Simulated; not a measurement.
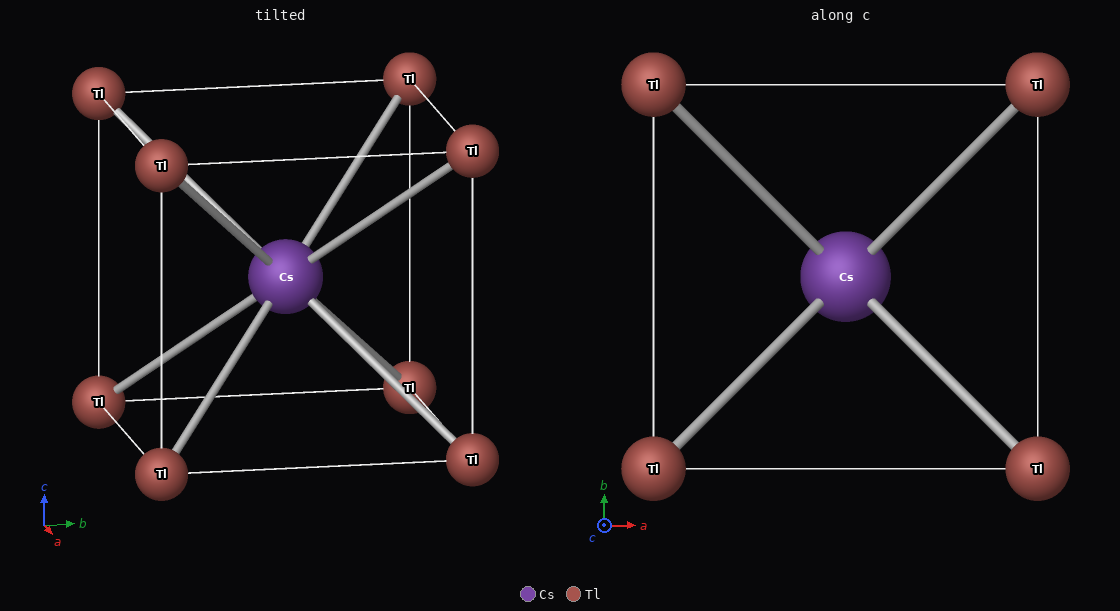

An orthographic ball-and-stick view of the structure, slightly off an axis and along the c axis. Thin lines show the conventional unit cell, with boundary atoms drawn in all their periodic places.

CsTl, caesium chloride (CsCl, B2) type, space group Pm-3m (No. 221), a = 4.664 Å, b = 4.664 Å, c = 4.664 Å, α = 90.00°, β = 90.00°, γ = 90.00°. Its origin is a structure type filled with these elements by a generator (whether the compound takes this form wasn't checked). Earlier steps of the study may have refined or changed the cell and positions. It went into a calculation with the program.

This one geometry was computed with an electronic-structure code (DFT, plane waves, PAW) at three levels of theory: r2SCAN, PBE and PBE with spin-orbit coupling.

How does the band gap change with the level of theory?

Answer. All levels give a metal.

Collect the results in a table.

Answer.
| level | cutoff (eV) | k-mesh of the run's cell | gap (eV) | pressure (GPa) |
| --- | --- | --- | --- | --- |
| r2SCAN | 500 | 12×12×12 | metal | -0.5 |
| PBE | 420 | 12×12×12 | metal | 0.0 |
| PBE with spin-orbit coupling | 420 | 12×12×12 | metal | 0.1 |

Gaps are taken on the k-mesh, the band path or extra points of each run.

Wall-clock times with 2 atoms in the input: PBE single point, 33 s; r2SCAN single point, 62 s; PBE single point with spin-orbit coupling, 79 s. They ran on one thread of Intel Xeon Platinum 8259CL (Skylake/Cascade Lake). The times give a sense of scale, and aren't a controlled comparison. The hosts were shared, and the program was a development build.
